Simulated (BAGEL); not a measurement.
**C2H5N (SMILES [H]/N=C\C): HF/3-21G (density fitting with qzvpp-jkfit)**

Aim: the vertical electron affinity of C2H5N at HF/3-21G (density fitting with qzvpp-jkfit), from 2 runs. 

Program for the calculation: BAGEL 1.2.2.

### Step 1. The system as given

C2H5N: 8 atoms, total charge 0, spin state singlet. SMILES: `[H]/N=C\C`. Geometry: relaxed at PBE0-D4/def2-TZVP.

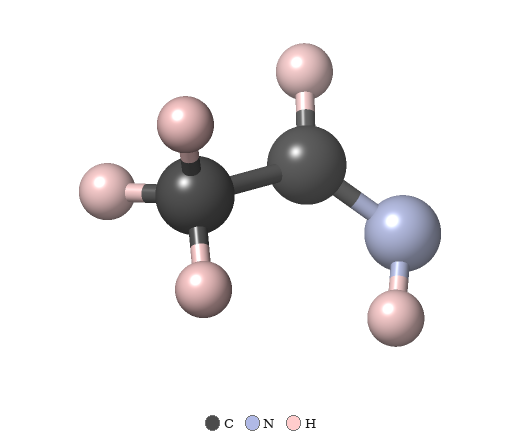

Viewed from a chosen angle; carbon dark grey, nitrogen light blue, hydrogen pink.

### Step 2. The energy at HF/3-21G (density fitting with qzvpp-jkfit)

The input, job.json:

```json
{ "bagel" : [

{
  "title" : "molecule",
  "basis" : "3-21g",
  "df_basis" : "qzvpp-jkfit",
  "angstrom" : "true",
  "geometry" : [
    { "atom" : "C", "xyz" : [      -0.471200,       0.591900,      -0.316000 ] },
    { "atom" : "C", "xyz" : [       0.663100,      -0.171000,       0.284300 ] },
    { "atom" : "N", "xyz" : [       0.697800,      -1.395000,       0.593600 ] },
    { "atom" : "H", "xyz" : [      -0.168400,       1.032800,      -1.270700 ] },
    { "atom" : "H", "xyz" : [      -1.342300,      -0.045400,      -0.480200 ] },
    { "atom" : "H", "xyz" : [      -0.756700,       1.422800,       0.336400 ] },
    { "atom" : "H", "xyz" : [       1.571900,       0.409700,       0.476500 ] },
    { "atom" : "H", "xyz" : [      -0.194200,      -1.845700,       0.376100 ] }
  ]
},

{ "title" : "hf" },

{ "title" : "print", "file" : "orbitals.molden", "orbitals" : "true" }

]}
```

Launch:

```console
$ BAGEL_NUM_THREADS=1 BAGEL job.json > job.out
```

Standard output:

```text
* using 1 threads per process

  ===============================================================
  ===============================================================

  *** Geometry ***

  { "atom" : "C", "xyz" : [     -0.890439,      1.118529,     -0.597153 ] },
  { "atom" : "C", "xyz" : [      1.253077,     -0.323143,      0.537249 ] },
  { "atom" : "N", "xyz" : [      1.318651,     -2.636168,      1.121741 ] },
  { "atom" : "H", "xyz" : [     -0.318230,      1.951709,     -2.401275 ] },
  { "atom" : "H", "xyz" : [     -2.536579,     -0.085794,     -0.907446 ] },
  { "atom" : "H", "xyz" : [     -1.429956,      2.688702,      0.635704 ] },
  { "atom" : "H", "xyz" : [      2.970460,      0.774221,      0.900454 ] },
  { "atom" : "H", "xyz" : [     -0.366985,     -3.487868,      0.710726 ] },

  Number of auxiliary basis functions:      317

  Since a DF basis is specified, we compute 2- and 3-index integrals:
    o Being stored without compression. Storage requirement is 0.003 GB

  Number of basis functions:       37
  Number of electrons      :       24

    * METHOD: MOLECULE                             0.07

  *** RHF ***

  === Nuclear Repulsion ===
    71.1596839893

      * DIIS with orbital gradients will be used.

  === RHF iteration (3-21g) ===
      0       -132.21595181          0.02985535           0.01
      1       -132.29119397          0.01747792           0.01
      2       -132.31954121          0.00291533           0.01
      3       -132.32115081          0.00101664           0.01
      4       -132.32136567          0.00034625           0.01
      5       -132.32141514          0.00007486           0.01
      6       -132.32141652          0.00001945           0.01
      7       -132.32141660          0.00000623           0.01
      8       -132.32141661          0.00000118           0.01
      9       -132.32141661          0.00000043           0.01
     10       -132.32141661          0.00000021           0.01
     11       -132.32141661          0.00000004           0.01
     12       -132.32141661          0.00000002           0.01
     13       -132.32141661          0.00000000           0.01
    * SCF iteration converged.

    * Permanent dipole moment:
           (    0.692860,    -0.685389,     0.419864) a.u.

    * METHOD: HF                                   0.13

    * METHOD: PRINT                                0.00

  ===============================================================
```

Wall time 0.34 s (1 thread of Arm Neoverse V1, shared host).

### Step 3. The doublet anion, same level

The input, calc.json:

```json
{ "bagel": [

{
  "title": "molecule",
  "basis": "3-21g",
  "df_basis": "qzvpp-jkfit",
  "angstrom": true,
  "geometry": [
    { "atom": "C", "xyz": [      -0.471200,       0.591900,      -0.316000 ] },
    { "atom": "C", "xyz": [       0.663100,      -0.171000,       0.284300 ] },
    { "atom": "N", "xyz": [       0.697800,      -1.395000,       0.593600 ] },
    { "atom": "H", "xyz": [      -0.168400,       1.032800,      -1.270700 ] },
    { "atom": "H", "xyz": [      -1.342300,      -0.045400,      -0.480200 ] },
    { "atom": "H", "xyz": [      -0.756700,       1.422800,       0.336400 ] },
    { "atom": "H", "xyz": [       1.571900,       0.409700,       0.476500 ] },
    { "atom": "H", "xyz": [      -0.194200,      -1.845700,       0.376100 ] }
  ]
},

{ "title": "uhf", "charge": -1, "nopen": 1 },

{ "title": "print", "file": "orbitals.molden", "orbitals": true }

]}
```

Launch:

```console
$ BAGEL_NUM_THREADS=1 BAGEL calc.json > calc.out
```

Standard output:

```text
* using 1 threads per process

  ===============================================================
  ===============================================================

  *** Geometry ***

  { "atom" : "C", "xyz" : [     -0.890439,      1.118529,     -0.597153 ] },
  { "atom" : "C", "xyz" : [      1.253077,     -0.323143,      0.537249 ] },
  { "atom" : "N", "xyz" : [      1.318651,     -2.636168,      1.121741 ] },
  { "atom" : "H", "xyz" : [     -0.318230,      1.951709,     -2.401275 ] },
  { "atom" : "H", "xyz" : [     -2.536579,     -0.085794,     -0.907446 ] },
  { "atom" : "H", "xyz" : [     -1.429956,      2.688702,      0.635704 ] },
  { "atom" : "H", "xyz" : [      2.970460,      0.774221,      0.900454 ] },
  { "atom" : "H", "xyz" : [     -0.366985,     -3.487868,      0.710726 ] },

  Number of auxiliary basis functions:      317

  Since a DF basis is specified, we compute 2- and 3-index integrals:
    o Being stored without compression. Storage requirement is 0.003 GB

  Number of basis functions:       37
  Number of electrons      :       24

    * METHOD: MOLECULE                             0.07

  *** Open-shell HF ***

  === Nuclear Repulsion ===
    71.1596839893

      * DIIS with orbital gradients will be used.

  === UHF iteration (3-21g) ===
      0       -132.00457520          0.07410639           0.01
      1       -132.14633799          0.03137740           0.02
      2       -132.17210724          0.01618531           0.01
      3       -132.17985974          0.00204851           0.01
      4       -132.18044870          0.00103614           0.01
      5       -132.18073092          0.00069369           0.01
      6       -132.18089929          0.00010630           0.01
      7       -132.18090435          0.00004159           0.01
      8       -132.18090640          0.00001111           0.01
      9       -132.18090664          0.00000617           0.01
     10       -132.18090681          0.00000187           0.01
     11       -132.18090684          0.00000119           0.01
     12       -132.18090686          0.00000065           0.01
     13       -132.18090686          0.00000033           0.01
     14       -132.18090686          0.00000007           0.01
     15       -132.18090686          0.00000002           0.01
     16       -132.18090686          0.00000001           0.01
    * SCF iteration converged.

    * S^2 (UHF) is 0.7605

    * Permanent dipole moment:
           (    1.045735,    -0.829571,     0.583978) a.u.

    * METHOD: UHF                                  0.29

    * METHOD: PRINT                                0.00

  ===============================================================
```

Run time: 0.5 s. Hardware: 1 thread of Arm Neoverse V1, shared host.

### Step 4. Results

At HF/3-21G (density fitting with qzvpp-jkfit):

| quantity | value |
| --- | --- |
| singlet C2H5N: total energy | -132.32142 Eh |
| singlet C2H5N: dipole moment | 2.70 D |
| singlet C2H5N: HOMO energy | -10.97 eV |
| singlet C2H5N: LUMO energy | 5.04 eV |
| singlet C2H5N: HOMO–LUMO gap | 16.01 eV |
| doublet anion: total energy | -132.18091 Eh |
| doublet anion: ⟨S²⟩ | 0.760 |
| vertical electron affinity (to the doublet anion) | -3.823 eV |

In words: The anion lies 3.82 eV (369 kJ/mol) above the neutral: the electron isn't bound at this level, and such a value depends on the basis. Without diffuse functions anions come out too high. Hartree–Fock misses the correlation that binds many anions.
